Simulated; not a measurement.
## Molecular dynamics, with input and output: CH₆F₂OSi₂ (part 2 of 2)

The same run, continued: CH₆F₂OSi₂; RKS PBE-D4/6-31G. It belongs to a series of runs on one base structure; here: dynamics from the start.

### Output, continued
```
md step   134: t =    67.00 fs  T =   123.2 K  F+E_penalty+E_count = -24353.95221691 eV  E_kin = 0.191152 eV  (24 SCF iters)
md step   135: t =    67.50 fs  T =   131.7 K  F+E_penalty+E_count = -24353.95886366 eV  E_kin = 0.204233 eV  (24 SCF iters)
md step   136: t =    68.00 fs  T =   140.5 K  F+E_penalty+E_count = -24353.97402187 eV  E_kin = 0.217869 eV  (24 SCF iters)
md step   137: t =    68.50 fs  T =   155.0 K  F+E_penalty+E_count = -24353.99438948 eV  E_kin = 0.240501 eV  (23 SCF iters)
md step   138: t =    69.00 fs  T =   167.2 K  F+E_penalty+E_count = -24354.01527855 eV  E_kin = 0.259354 eV  (29 SCF iters)
md step   139: t =    69.50 fs  T =   177.5 K  F+E_penalty+E_count = -24354.03267949 eV  E_kin = 0.275271 eV  (29 SCF iters)
md step   140: t =    70.00 fs  T =   187.6 K  F+E_penalty+E_count = -24354.04432383 eV  E_kin = 0.290989 eV  (30 SCF iters)
md step   141: t =    70.50 fs  T =   196.1 K  F+E_penalty+E_count = -24354.04899150 eV  E_kin = 0.304233 eV  (29 SCF iters)
md step   142: t =    71.00 fs  T =   198.0 K  F+E_penalty+E_count = -24354.04688255 eV  E_kin = 0.307103 eV  (30 SCF iters)
md step   143: t =    71.50 fs  T =   191.1 K  F+E_penalty+E_count = -24354.03968493 eV  E_kin = 0.296493 eV  (30 SCF iters)
md step   144: t =    72.00 fs  T =   188.0 K  F+E_penalty+E_count = -24354.03013005 eV  E_kin = 0.291539 eV  (30 SCF iters)
md step   145: t =    72.50 fs  T =   181.3 K  F+E_penalty+E_count = -24354.02174208 eV  E_kin = 0.281259 eV  (23 SCF iters)
md step   146: t =    73.00 fs  T =   177.1 K  F+E_penalty+E_count = -24354.01841224 eV  E_kin = 0.274706 eV  (24 SCF iters)
md step   147: t =    73.50 fs  T =   179.1 K  F+E_penalty+E_count = -24354.02155716 eV  E_kin = 0.277790 eV  (24 SCF iters)
md step   148: t =    74.00 fs  T =   189.1 K  F+E_penalty+E_count = -24354.02954328 eV  E_kin = 0.293252 eV  (23 SCF iters)
md step   149: t =    74.50 fs  T =   197.4 K  F+E_penalty+E_count = -24354.03851461 eV  E_kin = 0.306236 eV  (24 SCF iters)
these checks for a lower state are left out or cut short: starts, cluster_reference, orbital_swaps, neighbouring_geometries, increment
910 factors; integrals over basis functions are off by at most 1.7e-4 eV
mean field -24353.77767546 eV, -894.9848219899 hartree, gradient 1.5e-5 eV, S^2 0.000000; 0 other end points of the search recorded, 0 dependent functions left out
the calculation of the forces begins
reference -24353.77771740 eV, -894.9848235311 hartree; 33, 33 occupied and 41, 41 virtual orbitals, 910 factors
910 factors; integrals over basis functions are off by at most 1.7e-4 eV
mean field -24353.77767546 eV, -894.9848219899 hartree, gradient 1.5e-5 eV, S^2 0.000000; 1 other end points of the search recorded, 0 dependent functions left out
the calculation of the forces begins
reference -24353.77771740 eV, -894.9848235311 hartree; 33, 33 occupied and 41, 41 virtual orbitals, 910 factors
md step   150: t =    75.00 fs  T =   204.2 K  F+E_penalty+E_count = -24354.04430453 eV  E_kin = 0.316715 eV  (26 SCF iters)
```

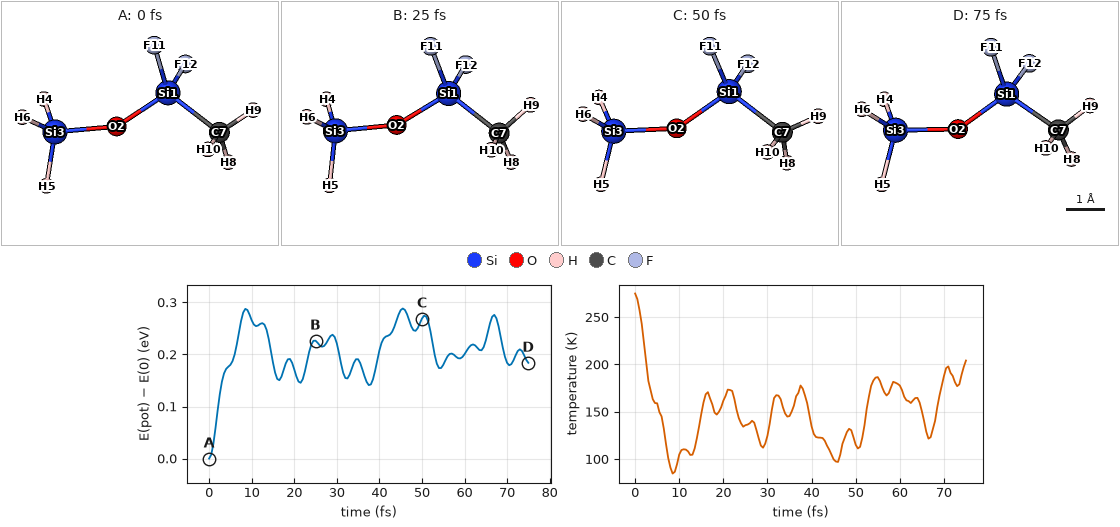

Fig. 1: Frames of the molecular dynamics (ball-and-stick, seen at a tilt) above the curves, on which the letters mark them. The trajectory kept here has 151 frames over 75 fs. The temperature starts at 275 K, ranges from 85 to 275 K and averages 153 K over the second half. The potential energy ends 0.184 eV above its first value. After an unweighted best fit of the last frame on the first, the root-mean-square displacement is 0.11 Å.

```
Total energy: -24354.04434647 eV, -894.9946219685 hartree
Atom 0 at    -0.005411    -0.076272    -0.174131 Å, force    -0.539512    -0.149864    -2.006547 eV/Å
Atom 1 at    -0.269794    -0.335208     1.420128 Å, force    -0.370842    -0.139086     0.986239 eV/Å
Atom 2 at    -1.409465    -0.258712     2.707214 Å, force    -0.599416     0.748988     0.993663 eV/Å
Atom 3 at    -2.672799    -1.019747     2.354888 Å, force     0.101812    -0.035935    -0.044401 eV/Å
Atom 4 at    -0.732258    -0.860185     3.929210 Å, force    -0.068818     0.030064    -0.210018 eV/Å
Atom 5 at    -1.846418     1.222387     3.071748 Å, force     0.402346    -0.865426    -0.376824 eV/Å
Atom 6 at     1.768494    -0.133958    -0.585566 Å, force     0.486837    -0.426630    -0.020828 eV/Å
Atom 7 at     2.229744    -1.101353    -0.365968 Å, force    -0.088810    -0.282366     0.154357 eV/Å
Atom 8 at     1.906421     0.039083    -1.649833 Å, force     0.157264     0.325214    -0.373243 eV/Å
Atom 9 at     2.272712     0.605202     0.019626 Å, force     0.543384     0.595506     0.141771 eV/Å
Atom 10 at    -0.667615     1.428672    -0.633346 Å, force    -0.037831    -0.202063     0.142431 eV/Å
Atom 11 at    -0.781804    -1.207588    -1.220654 Å, force     0.013586     0.401598     0.613400 eV/Å
Dipole moment:     0.316163    -0.067168     0.458832 e Å
```

### Trajectory as extended XYZ (Å, eV, eV/Å), 8 of the 151 frames kept, from step=0 to step=150
```
12
Properties=species:S:1:pos:R:3:forces:R:3 step=0 time_fs=0.0 energy=-24354.22824 temperature=275.0
Si   -0.0090   -0.0133   -0.2060   -0.0024   0.0008  -0.0025
O    -0.3034   -0.3018    1.4150   -0.0033   0.0003   0.0065
Si   -1.3735   -0.4749    2.7624    0.0060   0.0000   0.0008
H    -2.6058   -1.2570    2.3607    0.0019   0.0010   0.0005
H    -0.6109   -1.2162    3.8343   -0.0031  -0.0023  -0.0025
H    -1.7748    0.8951    3.2633    0.0006   0.0004  -0.0032
C     1.8278    0.0309   -0.5619    0.0069  -0.0011  -0.0021
H     2.2846   -0.9305   -0.2802   -0.0044   0.0051  -0.0017
H     2.0151    0.2149   -1.6306   -0.0013  -0.0007   0.0055
H     2.3032    0.8308    0.0265   -0.0041  -0.0027  -0.0013
F    -0.7643    1.4372   -0.6664    0.0014  -0.0006  -0.0012
F    -0.7882   -1.1960   -1.1440    0.0018  -0.0002   0.0011
12
Properties=species:S:1:pos:R:3:forces:R:3 step=21 time_fs=10.5 energy=-24353.97068 temperature=109.6
Si   -0.0082   -0.0270   -0.1800    0.7211   0.1779  -1.9096
O    -0.3306   -0.3042    1.3846   -0.0527  -0.2316   1.0225
Si   -1.3700   -0.4435    2.7160   -0.8596   0.6711   1.5590
H    -2.7004   -1.1463    2.4775    0.2992  -0.1526  -0.2826
H    -0.5462   -1.1510    3.7677   -0.1046  -0.0534  -0.0148
H    -1.8379    0.9430    3.3037    0.4945  -0.6048  -0.4718
C     1.8072    0.0108   -0.5873    0.1786  -0.7361   0.9161
H     2.1785   -0.9635   -0.2137    0.2124   0.0188  -0.1836
H     2.1282    0.1300   -1.6269   -0.3434   0.1535  -0.0717
H     2.2611    0.7606    0.0647    0.3112   0.3773  -0.0414
F    -0.7487    1.3945   -0.6285   -0.5029   0.9413  -0.2213
F    -0.7703   -1.1791   -1.1284   -0.3538  -0.5613  -0.3009
12
Properties=species:S:1:pos:R:3:forces:R:3 step=43 time_fs=21.5 energy=-24354.08270 temperature=173.1
Si    0.0151   -0.0362   -0.2125   -0.3682  -0.0433   1.0876
O    -0.3578   -0.3106    1.3886    0.8110   0.0066  -1.0057
Si   -1.3885   -0.4019    2.7159   -0.0513  -0.6689   0.5563
H    -2.6145   -1.2165    2.3492   -0.1032   0.1833   0.1288
H    -0.5623   -1.1602    3.7312   -0.2026   0.0477   0.2242
H    -1.6450    0.9973    3.1466   -0.3373   0.3361   0.2775
C     1.8231   -0.0376   -0.5522    0.3390   0.1756  -1.0371
H     2.2847   -0.9981   -0.2969   -0.0044  -0.1157   0.0283
H     1.9276    0.1385   -1.6457    0.1829  -0.2144   0.2062
H     2.3735    0.7689   -0.0670   -0.0034   0.2067   0.3698
F    -0.7620    1.3995   -0.6097   -0.0748   0.5354  -0.3490
F    -0.7743   -1.1937   -1.1316   -0.1877  -0.4491  -0.4869
12
Properties=species:S:1:pos:R:3:forces:R:3 step=64 time_fs=32.0 energy=-24354.07351 temperature=167.6
Si    0.0270   -0.0413   -0.2209   -0.7269  -0.1077  -0.4044
O    -0.3380   -0.3179    1.3586   -0.2133  -0.2125   1.4705
Si   -1.4087   -0.3734    2.7446    0.4886  -0.2381  -0.9408
H    -2.6153   -1.1484    2.2830   -0.2218   0.0652   0.1545
H    -0.7267   -1.1125    3.8629    0.1084  -0.0306   0.0603
H    -1.6900    1.0392    3.1407   -0.1915   0.2321   0.1434
C     1.8768   -0.0708   -0.5584   -0.6848  -0.0428  -0.8223
H     2.3625   -1.0279   -0.3446   -0.1729  -0.1831   0.3004
H     1.9351    0.0681   -1.6491    0.4253   0.2321  -0.0987
H     2.3791    0.7372   -0.0341    0.2308   0.3160   0.1445
F    -0.7775    1.4388   -0.6040    0.5500  -0.5290  -0.1454
F    -0.7974   -1.2286   -1.1608    0.4081   0.4983   0.1379
12
Properties=species:S:1:pos:R:3:forces:R:3 step=86 time_fs=43.0 energy=-24353.98470 temperature=119.4
Si    0.0132   -0.0448   -0.2394   -0.1264   0.0387  -0.3755
O    -0.3221   -0.3321    1.3993    0.2000  -0.0397  -0.0152
Si   -1.4131   -0.3526    2.7582   -0.6369   0.9843   0.1755
H    -2.7321   -0.9957    2.3782    0.1519  -0.2216  -0.0812
H    -0.8240   -1.0173    3.9918    0.1906  -0.0683  -0.3474
H    -1.8588    1.0902    3.2136    0.5065  -0.6424  -0.3691
C     1.9108   -0.0824   -0.6099   -0.7755   0.2026   0.7497
H     2.2373   -1.0489   -0.2159    0.2462  -0.3330  -0.1189
H     2.2800    0.0811   -1.6288   -0.5045  -0.1815  -0.2102
H     2.3799    0.6826    0.0165    0.0676   0.2523   0.2465
F    -0.7620    1.4491   -0.6071    0.3496  -0.5558  -0.0276
F    -0.8015   -1.2393   -1.1838    0.3310   0.5644   0.3733
12
Properties=species:S:1:pos:R:3:forces:R:3 step=107 time_fs=53.5 energy=-24354.04600 temperature=177.5
Si   -0.0073   -0.0527   -0.2680    0.8832  -0.1247   2.1214
O    -0.2859   -0.3450    1.4437    0.1775   0.1445  -1.6286
Si   -1.4333   -0.3216    2.7647    0.2716  -0.3404  -0.5114
H    -2.7328   -1.0356    2.4342    0.0839  -0.0172  -0.0486
H    -0.7317   -1.0186    3.8965    0.0031  -0.0401   0.1209
H    -1.7449    1.0890    3.1111   -0.0967   0.4612   0.1682
C     1.8864   -0.0903   -0.5982   -1.0306  -0.8262   0.2576
H     2.2159   -1.0854   -0.2615    0.0483  -0.1194   0.0811
H     2.1800   -0.0067   -1.6498   -0.1350   0.3542  -0.0890
H     2.3621    0.6355    0.0507    0.3092   0.5360   0.0849
F    -0.7272    1.4340   -0.6087   -0.1914   0.2082  -0.2595
F    -0.7859   -1.2235   -1.1865   -0.3232  -0.2361  -0.2969
12
Properties=species:S:1:pos:R:3:forces:R:3 step=129 time_fs=64.5 energy=-24354.01423 temperature=159.7
Si   -0.0022   -0.0677   -0.2313   -0.1807  -0.1421   0.7875
O    -0.2436   -0.3385    1.4038   -1.1457  -0.1151   0.9417
Si   -1.4416   -0.2863    2.7513    1.5038  -0.8612  -1.0906
H    -2.6574   -1.1271    2.4330   -0.1364   0.2208  -0.0510
H    -0.6640   -0.9825    3.8372   -0.1109   0.0695   0.2096
H    -1.6530    1.1429    3.0474   -0.3695   0.5435   0.1919
C     1.8043   -0.1282   -0.5540   -0.0196   0.3632  -1.3115
H     2.2381   -1.1012   -0.3371    0.1113  -0.2952   0.0896
H     1.8885    0.0970   -1.6303    0.3388  -0.3280  -0.2182
H     2.3629    0.6648   -0.0806    0.2304   0.3793   0.7090
F    -0.6978    1.4282   -0.6176   -0.0976   0.0834  -0.2381
F    -0.7853   -1.2182   -1.2037   -0.1239   0.0818  -0.0199
12
Properties=species:S:1:pos:R:3:forces:R:3 step=150 time_fs=75.0 energy=-24354.04430 temperature=204.2
Si   -0.0054   -0.0763   -0.1741   -0.5395  -0.1499  -2.0065
O    -0.2698   -0.3352    1.4201   -0.3708  -0.1391   0.9862
Si   -1.4095   -0.2587    2.7072   -0.5994   0.7490   0.9937
H    -2.6728   -1.0197    2.3549    0.1018  -0.0359  -0.0444
H    -0.7323   -0.8602    3.9292   -0.0688   0.0301  -0.2100
H    -1.8464    1.2224    3.0717    0.4023  -0.8654  -0.3768
C     1.7685   -0.1340   -0.5856    0.4868  -0.4266  -0.0208
H     2.2297   -1.1014   -0.3660   -0.0888  -0.2824   0.1544
H     1.9064    0.0391   -1.6498    0.1573   0.3252  -0.3732
H     2.2727    0.6052    0.0196    0.5434   0.5955   0.1418
F    -0.6676    1.4287   -0.6333   -0.0378  -0.2021   0.1424
F    -0.7818   -1.2076   -1.2207    0.0136   0.4016   0.6134
```

This output came from the following input.

### The input
```yaml
crystal:
  periodic: [false, false, false]
  atoms:
    - { symbol: Si, position_ang: [-0.009001, -0.013262, -0.206045] }
    - { symbol: O, position_ang: [-0.303417, -0.30182, 1.41504] }
    - { symbol: Si, position_ang: [-1.373463, -0.474859, 2.762399] }
    - { symbol: H, position_ang: [-2.605772, -1.257049, 2.360692] }
    - { symbol: H, position_ang: [-0.610886, -1.216161, 3.834288] }
    - { symbol: H, position_ang: [-1.774756, 0.89507, 3.263276] }
    - { symbol: C, position_ang: [1.827809, 0.030877, -0.561897] }
    - { symbol: H, position_ang: [2.284629, -0.930528, -0.280156] }
    - { symbol: H, position_ang: [2.015076, 0.214945, -1.630636] }
    - { symbol: H, position_ang: [2.303206, 0.830831, 0.026518] }
    - { symbol: F, position_ang: [-0.764265, 1.437225, -0.666401] }
    - { symbol: F, position_ang: [-0.788159, -1.19597, -1.143979] }
basis:
  gaussian: { orbitals: "6-31G" }
hamiltonian:
  xc: pbe
  dispersion: d4
md:
  timestep: 0.5
  n_steps: 150
  ensemble: nvt_langevin
  temperature: 300.0
  initial_velocities: maxwell_boltzmann
  seed: 557155
  friction: 0.001
```

Launched with:
```bash
dft run input.yaml --threads 1 --pin off --max-ram 2048MiB --backend cpu --events-out ev --progress --plain --runs-dir out
```

### Summary

| quantity | value |
| --- | --- |
| outcome | finished |
| mean temperature over the second half | 153 K |
| trajectory | 150 steps, 75 fs |
| ensemble | nvt_langevin |
| temperature in the input | 300.0 K |
| time step | 0.5 fs |
| potential energy (last step) | −24354.0443 eV |
| mean-field energy (last step) | −24353.7777 eV |
| largest force (length of the vector) (last step) | 2.083 eV/Å |
| hardware | 1 thread of AMD EPYC (Zen 3), 16 GiB of memory available, shared host |
| wall time | 8.3 min |
| peak memory | 0.14 GiB |

### Remarks

So short a trajectory is not equilibrated. The logged temperature at the start can lie below the typed one, since it is counted over all degrees of freedom. The mean temperature stays far from the 300 K of the thermostat over the second half: the run isn't equilibrated.
